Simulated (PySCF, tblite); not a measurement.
# C₅H₁₁GeN: geometry, infrared bands and NMR shifts

What infrared bands and NMR shifts should C₅H₁₁GeN (`C=C=C[CH2][GeH2][NH]C`) show?

Programs: tblite 0.8.0 and PySCF 2.14.0, with density-fitted response routines of our own. Each step states its level of theory. These are calculated values for one molecule in the gas phase, unless marked as measured. Atoms are numbered from 0 throughout.

### 1 The molecule as given

18 atoms, charge 0, multiplicity 1; geometry from: force field or distance geometry start.

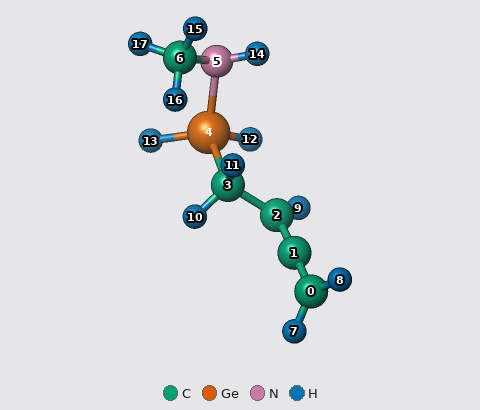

The starting geometry (carbon teal, germanium orange, nitrogen pink, hydrogen blue), atoms numbered.

### 2 Relaxing the molecule with GFN2-xTB

What the job is given:

```
{"job": {"kind": "relax", "xc": "GFN2-xTB", "basis": "xTB"}, "charge": 0, "multiplicity": 1}
C      3.722200     1.093300     0.026100
C      2.677300     0.307700     0.002400
C      1.646400    -0.477500     0.009600
C      0.390000     0.130200     0.535500
Ge    -0.991100    -1.259400     0.486400
N     -2.343500    -0.744200    -0.720600
C     -2.869800     0.510400    -0.213000
H      4.324300     1.077900     0.914300
H      3.868000     1.696800    -0.840800
H      1.751500    -1.451500    -0.369500
H      0.616300     0.402000     1.605600
H      0.075300     1.027800     0.016400
H     -0.332900    -2.528500    -0.075300
H     -1.594800    -1.530800     1.861800
H     -1.960100    -0.635800    -1.691300
H     -3.250500     1.137500    -1.030000
H     -2.050600     1.002800     0.357400
H     -3.686700     0.247700     0.488600
```

On the command line:

```sh
OMP_NUM_THREADS=1 python probes_run.py task.json out
```

One launch serves the whole session: the jobs run in the order shown.

The program printed:

```text
step      E/eV     max force
  0    -572.62469    1.910
  1    -572.77345    1.403
  2    -572.82680    1.916
  3    -572.90098    0.925
  4    -572.94438    0.496
  5    -572.97838    0.439
  6    -573.00770    0.561
  7    -573.03193    0.419
  8    -573.04864    0.267
  9    -573.05928    0.242
 10    -573.06906    0.288
 11    -573.07840    0.298
 12    -573.08792    0.275
 13    -573.09828    0.277
 14    -573.10849    0.264
 15    -573.11740    0.190
 16    -573.12465    0.243
 17    -573.13019    0.230
 18    -573.13440    0.151
 19    -573.13753    0.125
 20    -573.13986    0.112
 21    -573.14193    0.138
 22    -573.14420    0.143
 23    -573.14699    0.141
 24    -573.15034    0.146
 25    -573.15390    0.155
 26    -573.15730    0.176
 27    -573.16051    0.142
 28    -573.16355    0.132
 29    -573.16632    0.122
 30    -573.16883    0.118
 31    -573.17147    0.123
 32    -573.17482    0.161
 33    -573.17899    0.173
 34    -573.18308    0.164
 35    -573.18625    0.134
 36    -573.18874    0.134
 37    -573.19188    0.153
 38    -573.19720    0.212
 39    -573.20497    0.251
 40    -573.21189    0.196
 41    -573.17845    0.923
 42    -573.21841    0.138
 43    -573.22073    0.122
 44    -573.22611    0.147
 45    -573.22809    0.122
 46    -573.23261    0.097
 47    -573.23410    0.091
 48    -573.23727    0.134
 49    -573.23926    0.120
 50    -573.24116    0.079
 51    -573.24224    0.079
 52    -573.24339    0.075
 53    -573.24465    0.082
 54    -573.24557    0.104
 55    -573.24614    0.114
 56    -573.24712    0.055
 57    -573.24757    0.052
 58    -573.24827    0.051
 59    -573.24904    0.060
 60    -573.25021    0.063
 61    -573.25109    0.051
 62    -573.25163    0.050
 63    -573.25187    0.043
 64    -573.25211    0.038
 65    -573.25234    0.039
 66    -573.25251    0.031
 67    -573.25263    0.033
 68    -573.25276    0.037
 69    -573.25297    0.035
 70    -573.25326    0.047
 71    -573.25357    0.043
 72    -573.25380    0.031
 73    -573.25397    0.028
 74    -573.25418    0.038
 75    -573.25443    0.051
 76    -573.25465    0.039
 77    -573.25480    0.036
 78    -573.25493    0.035
 79    -573.25511    0.052
 80    -573.25538    0.073
 81    -573.25571    0.067
 82    -573.25602    0.051
 83    -573.25634    0.043
 84    -573.25679    0.067
 85    -573.25755    0.115
 86    -573.25856    0.129
 87    -573.25947    0.086
 88    -573.26019    0.070
 89    -573.26093    0.076
 90    -573.26215    0.159
 91    -573.26424    0.264
 92    -573.26762    0.287
 93    -573.27407    0.190
 94    -573.28065    0.222
 95    -573.28701    0.272
 96    -573.28449    0.550
 97    -573.29032    0.455
 98    -573.29419    0.416
 99    -573.29974    0.138
100    -573.30589    0.322
101    -573.30534    0.288
102    -573.31123    0.121
103    -573.31366    0.297
104    -573.31798    0.097
105    -573.31993    0.143
106    -573.32133    0.161
107    -573.32314    0.096
108    -573.32403    0.106
109    -573.32503    0.064
110    -573.32602    0.078
111    -573.32711    0.074
112    -573.32832    0.117
113    -573.32925    0.109
114    -573.33044    0.093
115    -573.33184    0.068
116    -573.33310    0.072
117    -573.33514    0.090
118    -573.33688    0.089
119    -573.33879    0.131
120    -573.34082    0.124
121    -573.34325    0.126
122    -573.34639    0.117
123    -573.34852    0.211
124    -573.35048    0.088
125    -573.35145    0.062
126    -573.35244    0.066
127    -573.35301    0.058
128    -573.35367    0.062
129    -573.35424    0.123
130    -573.35494    0.108
131    -573.35577    0.085
132    -573.35651    0.082
133    -573.35706    0.062
134    -573.35751    0.057
135    -573.35795    0.064
136    -573.35841    0.072
137    -573.35879    0.063
138    -573.35918    0.060
139    -573.35958    0.058
140    -573.36004    0.058
141    -573.36050    0.050
142    -573.36096    0.051
143    -573.36147    0.072
144    -573.36207    0.082
145    -573.36261    0.060
146    -573.36297    0.056
147    -573.36321    0.040
148    -573.36347    0.043
149    -573.36396    0.063
150    -573.36445    0.059
151    -573.36508    0.071
152    -573.36572    0.074
153    -573.36639    0.064
154    -573.36715    0.070
155    -573.36788    0.063
156    -573.36881    0.064
157    -573.36957    0.111
158    -573.37056    0.074
159    -573.37184    0.093
160    -573.37368    0.099
161    -573.37554    0.093
162    -573.37697    0.120
163    -573.37795    0.136
164    -573.37897    0.106
165    -573.38018    0.084
166    -573.38101    0.074
167    -573.38183    0.093
168    -573.38235    0.065
169    -573.38266    0.047
170    -573.38287    0.025
171    -573.38298    0.032
172    -573.38308    0.019
173    -573.38317    0.024
174    -573.38331    0.026
175    -573.38356    0.032
176    -573.38390    0.040
177    -573.38427    0.045
178    -573.38459    0.043
179    -573.38483    0.043
180    -573.38509    0.045
181    -573.38533    0.039
182    -573.38558    0.038
183    -573.38577    0.032
184    -573.38598    0.035
185    -573.38617    0.033
186    -573.38636    0.036
187    -573.38651    0.023
188    -573.38664    0.032
189    -573.38673    0.029
190    -573.38680    0.037
191    -573.38689    0.028
192    -573.38697    0.027
193    -573.38704    0.016
194    -573.38711    0.014
195    -573.38715    0.017
196    -573.38718    0.012
197    -573.38720    0.014
198    -573.38723    0.013
199    -573.38726    0.016
200    -573.38729    0.019
201    -573.38734    0.018
202    -573.38739    0.019
203    -573.38745    0.015
204    -573.38749    0.018
205    -573.38752    0.018
206    -573.38756    0.012
207    -573.38759    0.013
208    -573.38761    0.015
209    -573.38764    0.017
210    -573.38766    0.017
211    -573.38769    0.013
212    -573.38772    0.012
213    -573.38775    0.014
214    -573.38779    0.014
215    -573.38782    0.016
216    -573.38784    0.015
217    -573.38787    0.013
218    -573.38790    0.011
219    -573.38794    0.011
220    -573.38798    0.015
221    -573.38802    0.017
222    -573.38806    0.014
223    -573.38810    0.014
224    -573.38815    0.017
225    -573.38821    0.021
226    -573.38828    0.021
227    -573.38833    0.016
228    -573.38837    0.011
229    -573.38840    0.011
230    -573.38843    0.013
231    -573.38846    0.012
232    -573.38849    0.013
233    -573.38853    0.012
234    -573.38856    0.016
235    -573.38861    0.017
236    -573.38869    0.021
237    -573.38884    0.027
238    -573.38906    0.032
239    -573.38931    0.040
240    -573.38954    0.035
241    -573.38969    0.030
242    -573.38976    0.026
243    -573.38981    0.015
244    -573.38982    0.018
245    -573.38984    0.010
246    -573.38985    0.009
```

Relaxation path: (not every step is listed)

```
step  energy from step 0 (eV)  largest force (eV/Å)
   0                   0.0000                1.9097
   1                  -0.1488                1.4028
   2                  -0.2021                1.9165
   3                  -0.2763                0.9246
   4                  -0.3197                0.4964
   5                  -0.3537                0.4386
   6                  -0.3830                0.5605
   7                  -0.4072                0.4190
   8                  -0.4239                0.2669
  31                  -0.5468                0.1231
  54                  -0.6209                0.1038
  77                  -0.6301                0.0356
 100                  -0.6812                0.3224
 123                  -0.7238                0.2106
 146                  -0.7383                0.0556
 169                  -0.7580                0.0471
 192                  -0.7623                0.0274
 215                  -0.7631                0.0157
 238                  -0.7644                0.0319
 241                  -0.7650                0.0300
 242                  -0.7651                0.0262
 243                  -0.7651                0.0154
 244                  -0.7651                0.0176
 245                  -0.7652                0.0105
 246                  -0.7652                0.0086
```

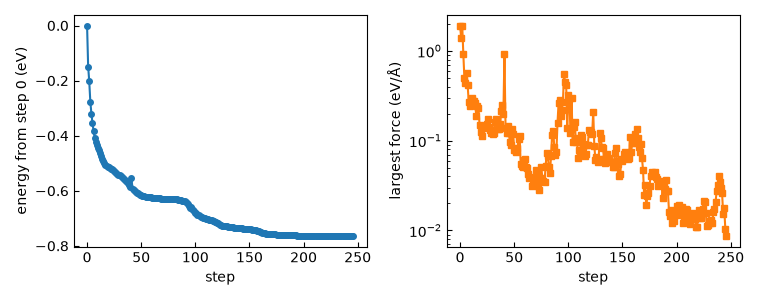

Energy and largest force along the relaxation.

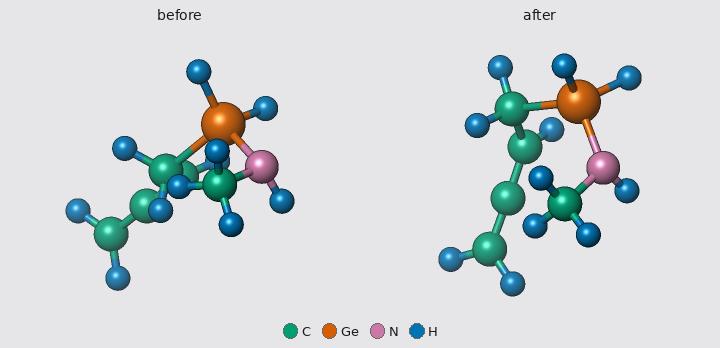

The geometry before (left) and after (right).

Close pairs (by a distance rule), those that changed most:

```
   bond  before (Å)  after (Å)  change (Å)
 Ge4–N5       1.884      1.820      -0.065
 C3–Ge4       1.960      2.011      +0.051
 N5–H14       1.049      1.012      -0.038
 C3–H10       1.127      1.089      -0.038
  C2–H9       1.050      1.084      +0.034
Ge4–H12       1.536      1.505      -0.031
 C6–H17       1.108      1.090      -0.019
Ge4–H13       1.526      1.509      -0.018
```

The next job starts from the end point, and lists it.

### 3 Harmonic vibrations with GFN2-xTB

What the job is given:

```
{"job": {"kind": "ir", "xc": "GFN2-xTB", "basis": "xTB"}, "charge": 0, "multiplicity": 1}
C      2.443436     1.550326    -0.670468
C      2.062438     0.453126    -0.097877
C      1.675766    -0.628287     0.507956
C      0.562406    -0.679346     1.503524
Ge    -1.100554    -1.442180     0.669636
N     -1.702347    -0.518866    -0.778497
C     -1.973432     0.904567    -0.672186
H      3.230670     2.164336    -0.260544
H      2.002451     1.895886    -1.593174
H      2.143520    -1.575802     0.266312
H      0.851768    -1.290653     2.357622
H      0.330179     0.323300     1.865915
H     -0.904905    -2.843598     0.157872
H     -2.240050    -1.418981     1.657956
H     -1.204389    -0.715661    -1.636809
H     -2.578342     1.229961    -1.520568
H     -1.066740     1.520287    -0.634952
H     -2.540633     1.077902     0.241985
```

The program printed:

```text
mode    cm-1     km/mol
  1      30.6      0.46
  2      37.6      0.73
  3      77.2      0.74
  4     119.5      3.94
  5     180.2      0.60
  6     184.1      1.49
  7     216.1      3.28
  8     243.1      7.44
  9     293.1      2.07
 10     413.3     49.78
 11     458.0     24.32
 12     515.1     88.32
 13     525.7     66.32
 14     593.6      7.88
 15     629.5     47.24
 16     665.1    119.52
 17     696.5    133.68
 18     771.3    105.95
 19     797.9    240.41
 20     850.1     22.70
 21     853.7     24.75
 22     971.3     12.90
 23     982.9      9.67
 24    1050.8     26.86
 25    1095.3     30.32
 26    1105.8      8.06
 27    1119.9     14.77
 28    1149.5     26.80
 29    1180.0      2.35
 30    1324.8     11.67
 31    1329.2     22.03
 32    1419.6      2.07
 33    1435.4      5.26
 34    1453.2      3.43
 35    1489.7      4.21
 36    1502.9      1.58
 37    1915.2    385.83
 38    1991.8    532.83
 39    2088.2     73.71
 40    2891.8     54.75
 41    2964.2     33.21
 42    2972.5     17.53
 43    2974.2     63.62
 44    2998.7     29.88
 45    3012.7     37.27
 46    3061.3     28.79
 47    3065.2     27.40
 48    3393.1      8.25
```

The strongest bands and the atoms that carry them (share of the mass-weighted mode):

| cm⁻¹ | km/mol | atoms |
| --- | --- | --- |
| 515 | 88.3 | N5 33 %, H14 21 %, C1 16 % |
| 665 | 119.5 | H12 50 %, H14 11 %, N5 11 % |
| 696 | 133.7 | H13 64 %, N5 10 % |
| 771 | 106.0 | C3 27 %, H10 24 %, H11 20 %, H12 15 % |
| 798 | 240.4 | H12 49 %, H13 48 % |
| 1915 | 385.8 | H13 69 %, H12 30 % |
| 1992 | 532.8 | H12 69 %, H13 29 % |
| 2088 | 73.7 | C1 67 %, C2 16 %, C0 15 % |

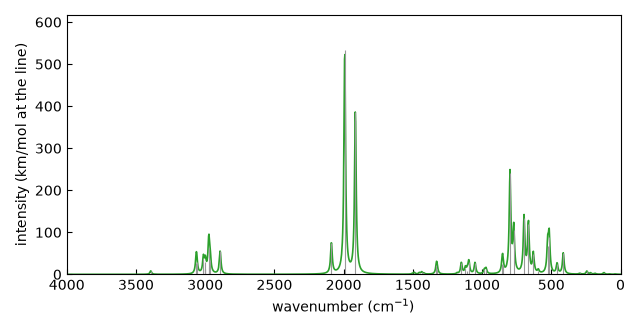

The infrared spectrum from these modes, unscaled. Lines are broadened to a width of 14 cm⁻¹ (Lorentzian).

### 4 Nuclear shieldings: PBE0/pcSseg-1

The job, as its differences from that of step 3:

```diff
@@ -1,2 +1,2 @@
-{"job": {"kind": "ir", "xc": "GFN2-xTB", "basis": "xTB"}, "charge": 0, "multiplicity": 1}
+{"job": {"kind": "nmr", "xc": "PBE0", "basis": "pcSseg-1"}, "charge": 0, "multiplicity": 1}
 C      2.443436     1.550326    -0.670468
```

Level: GIAO PBE0/pcSseg-1 NMR shielding, non-relativistic, gas phase.

The program printed:

```text
coarse grid: 65632 points
cycle   1  E = -2327.9270934559  dE =  1.109e-02  |g| = 9.486e-01  |ddm| = 3.992e+00
cycle   2  E = -2327.8790146825  dE =  4.808e-02  |g| = 1.031e+00  |ddm| = 1.157e+00
cycle   3  E = -2328.0144282518  dE = -1.354e-01  |g| = 1.444e-01  |ddm| = 7.710e-01
cycle   4  E = -2328.0180478934  dE = -3.620e-03  |g| = 6.054e-02  |ddm| = 1.469e-01
cycle   5  E = -2328.0187568670  dE = -7.090e-04  |g| = 9.706e-03  |ddm| = 5.433e-02
cycle   6  E = -2328.0187763519  dE = -1.948e-05  |g| = 3.613e-03  |ddm| = 1.110e-02
cycle   7  E = -2328.0187795104  dE = -3.159e-06  |g| = 1.140e-03  |ddm| = 4.114e-03
final grid: 139168 points
cycle   8  E = -2328.0187558267  dE =  5.046e-07  |g| = 1.882e-03  |ddm| = 3.405e-03
cycle   9  E = -2328.0187538533  dE =  1.973e-06  |g| = 3.320e-03  |ddm| = 4.481e-03
cycle  10  E = -2328.0187567560  dE = -2.903e-06  |g| = 1.616e-04  |ddm| = 2.826e-03
cycle  11  E = -2328.0187567615  dE = -5.455e-09  |g| = 2.902e-05  |ddm| = 1.552e-04
cycle  12  E = -2328.0187567616  dE = -1.728e-10  |g| = 7.427e-06  |ddm| = 2.846e-05
converged SCF energy = -2328.0187567616

GIAO shielding tensors (ppm)
atom      isotropic    diamagn.    paramagn.     s11        s22        s33       span
  0 C      108.427     261.260    -152.833     23.397    131.578    170.307    146.910
  1 C      -34.175     264.394    -298.568    -69.191    -39.860      6.527     75.718
  2 C       93.945     261.266    -167.322      8.952    111.087    161.794    152.842
  3 C      167.141     253.434     -86.293    150.424    165.837    185.163     34.739
  4 Ge    1399.344    2756.526   -1357.183   1243.608   1404.382   1550.042    306.434
  5 N      256.460     326.259     -69.800    225.295    257.964    286.121     60.826
  6 C      151.327     246.501     -95.175    128.104    139.907    185.969     57.865
  7 H       26.740      27.346      -0.606     24.439     25.232     30.548      6.109
  8 H       26.863      33.287      -6.424     24.414     25.798     30.377      5.963
  9 H       26.371      30.840      -4.468     23.285     26.100     29.729      6.444
 10 H       30.245      30.919      -0.674     24.871     28.346     37.519     12.648
 11 H       29.642      33.229      -3.587     26.347     28.201     34.379      8.033
 12 H       27.379      30.050      -2.670     20.817     22.458     38.864     18.047
 13 H       27.126      29.774      -2.647     20.227     22.366     38.785     18.558
 14 H       31.675      36.031      -4.356     22.972     29.274     42.779     19.807
 15 H       28.701      28.917      -0.216     23.438     26.094     36.572     13.134
 16 H       28.737      33.408      -4.670     22.491     28.376     35.345     12.854
 17 H       29.286      30.735      -1.448     25.317     26.951     35.591     10.274
```

It took 60 s on 1 thread of Arm Neoverse V1, shared host; peak memory 1 GiB.

Shifts follow as δ = σ(reference) − σ, with reference shieldings (ppm) from runs at the same level and on the same kind of geometry: 1H TMS 31.72, 13C TMS 186.9, 15N NH3 267.7, 73Ge GeMe4 1331. The references are single molecules in the gas phase, so shifts against H2O, NH3, PH3, H3PO4 or CFCl3 are not on the usual liquid scales and can be off by tens of ppm. Atoms listed in one row are averaged.

```
        atoms                                              environment  σ (ppm)  δ (ppm)
           C1                              central carbon of an allene    -34.2    221.1
           C2                terminal carbon of a cumulated C=C=C unit     93.9     93.0
           C0                terminal carbon of a cumulated C=C=C unit    108.4     78.5
           C6                                methyl carbon bonded to N    151.3     35.6
           C3                             allylic sp3 CH2 bonded to Ge    167.1     19.8
           H9  hydrogen on a terminal carbon of a cumulated C=C=C unit    26.37     5.35
       H7, H8  hydrogen on a terminal carbon of a cumulated C=C=C unit    26.80     4.92
     H12, H13                   hydrogen on a germanium bonded to C, N    27.25     4.46
H15, H16, H17                  hydrogen on a methyl carbon bonded to N    28.91     2.81
     H10, H11              hydrogen on an allylic sp3 CH2 bonded to Ge    29.94     1.77
          H14                   hydrogen on a nitrogen bonded to C, Ge    31.68     0.04
          Ge4                            germanium bonded to C, N, 2 H     1399      -68
           N5                              nitrogen bonded to C, Ge, H    256.5     11.3
```

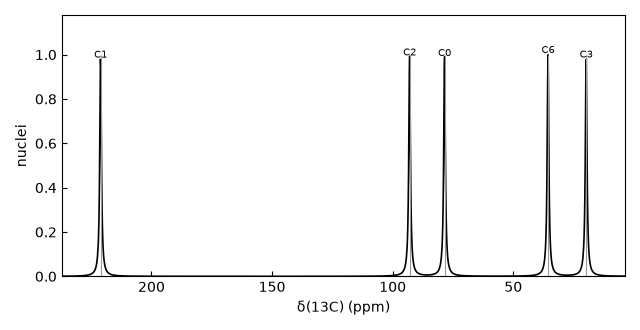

13C lines at the computed shifts, without couplings. Lines are broadened to a width of 0.81 ppm (Lorentzian).

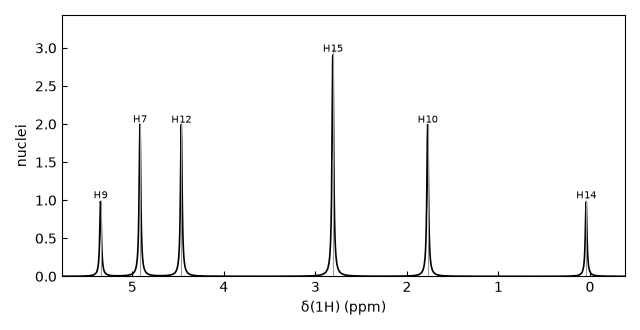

1H lines at the computed shifts, without couplings. Lines are broadened to a width of 0.02 ppm (Lorentzian).

Charges from the same density, by scheme (e):

```
atoms  Mulliken    IAO  Hirshfeld  ESP fit
   C0     -0.16  -0.37      -0.12    -0.53
   C1     -0.13   0.01      -0.01     0.10
   C2     -0.22  -0.19      -0.07    -0.26
   C3     -0.43  -0.51      -0.15    -0.16
  Ge4      0.58   0.75       0.38     0.39
   N5     -0.73  -0.63      -0.25    -0.70
   C6     -0.10  -0.30      -0.08    -0.02
```

Hirshfeld charges:

C0 -0.12; C1 -0.01; C2 -0.07; C3 -0.15; Ge4 0.38; N5 -0.25; C6 -0.08; H7 0.05; H8 0.05; H9 0.05; H10 0.04; H11 0.04; H12 -0.07; H13 -0.08; H14 0.10; H15 0.04; H16 0.03; H17 0.04

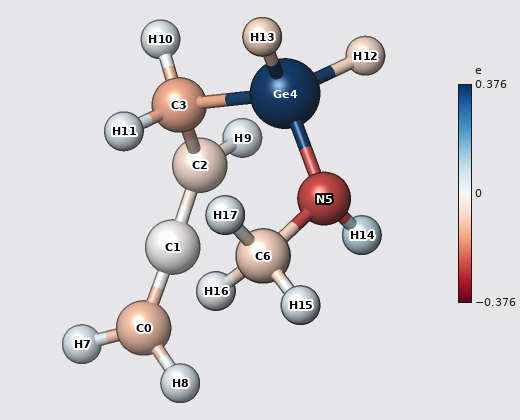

Hirshfeld charges, as colours on the atoms.

Mayer bond orders: C0–C1 2.08, C1–C2 1.89, C2–C3 1.05, C3–Ge4 0.86, Ge4–N5 0.95, N5–C6 0.97.

The fields below are evaluated on a grid from the run's orbitals.

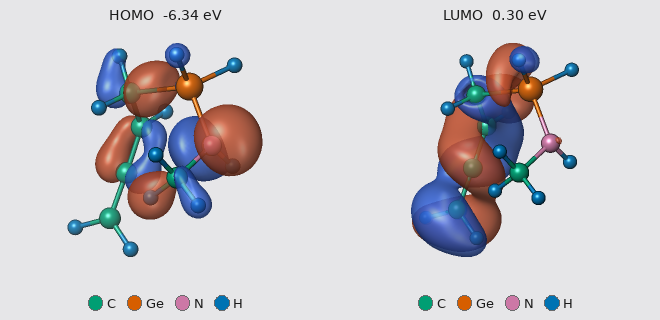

PBE0/pcSseg-1 orbitals near the gap, drawn at the value that encloses 70 % of each; the two colours are the two signs.

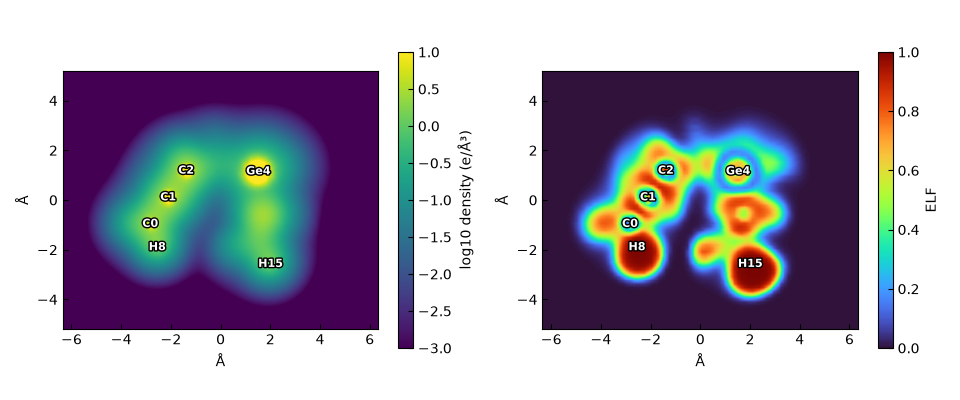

Density (left) and ELF (right) in a plane through or near 6 of the atoms.

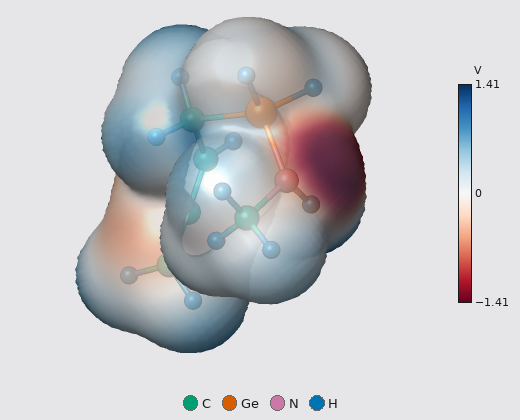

The potential that a unit positive charge feels on the 0.002 e/bohr³ surface, from -1.41 V near N5 to 1.08 V near H14.

### 5 Results

| quantity | value |
| --- | --- |
| strongest single infrared mode (GFN2-xTB) | 1992 cm⁻¹, 533 km/mol |
| zero-point energy (GFN2-xTB) | 87.3 kcal/mol |
| 13C shifts against TMS (PBE0/pcSseg-1) | 221.1, 93.0, 78.5, 35.6, 19.8 ppm |
| 1H shifts against TMS (PBE0/pcSseg-1, means over atoms taken as alike) | 5.35, 4.92, 4.46, 2.81, 1.77, 0.04 ppm |
| 73Ge shifts against GeMe4 (PBE0/pcSseg-1) | -68 ppm |
| 15N shifts against NH3 (PBE0/pcSseg-1) | 11.3 ppm |
| surface potential, least and greatest | -1.41 V and 1.08 V |

Relaxing lowered the energy by 0.765 eV in 246 steps; the close pair that moved most is Ge4–N5, from 1.884 to 1.820 Å. All 48 modes are real, so the xTB geometry is a minimum. The strongest single mode, at 1992 cm⁻¹, moves mainly H12. GFN2-xTB is a fitted tight-binding method: band positions and strengths are rough. Its intensities can rank the bands wrongly. The most deshielded carbon is C1 (central carbon of an allene), at 221.1 ppm: the central sp carbon of an allene is among the most deshielded carbons of hydrocarbons. At PBE0/pcSseg-1: Shielding is most anisotropic at Ge4 (span 306 ppm, paramagnetic term -1357 ppm). Spin-orbit coupling is left out, which matters for shieldings and couplings at and beside the heavy atoms.
